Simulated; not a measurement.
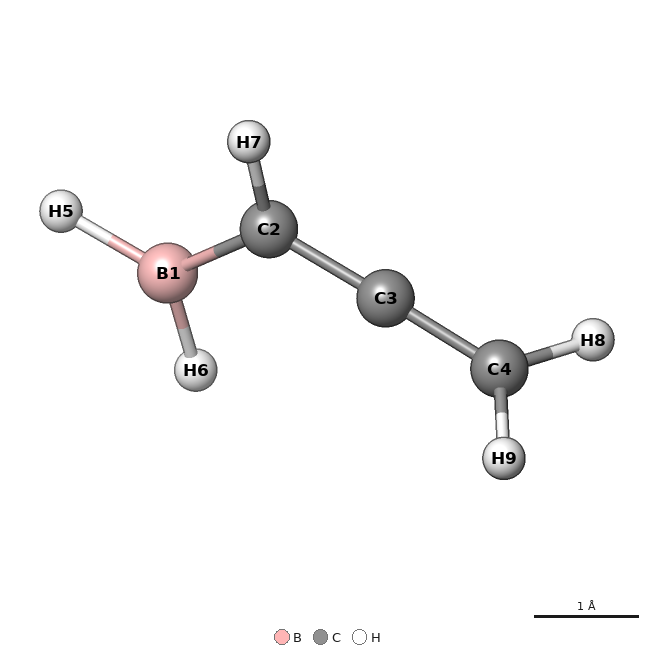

The atoms are numbered. Computed geometry: PBE0-D4/def2-TZVP optimisation. No frequency run is at hand to confirm it as a minimum.

Estimate the angles C2–B1–H5, C2–B1–H6, B1–C2–C3, B1–C2–H7, C3–C2–H7, C2–C3–C4, C3–C4–H8.

```json
{"angle": "C2–B1–H5", "degrees": "120.5"}
{"angle": "C2–B1–H6", "degrees": "119.4"}
{"angle": "B1–C2–C3", "degrees": "119.7"}
{"angle": "B1–C2–H7", "degrees": "122.6"}
{"angle": "C3–C2–H7", "degrees": "117.7"}
{"angle": "C2–C3–C4", "degrees": "178.4"}
{"angle": "C3–C4–H8", "degrees": "120.9"}
```

The PBE0-D4/def2-TZVP run behind this (9 atoms in its input) needed 42 s (wall time) on 2 threads of Intel Xeon Platinum 8259CL. The host was shared, so the time is rough. The program was a development build.
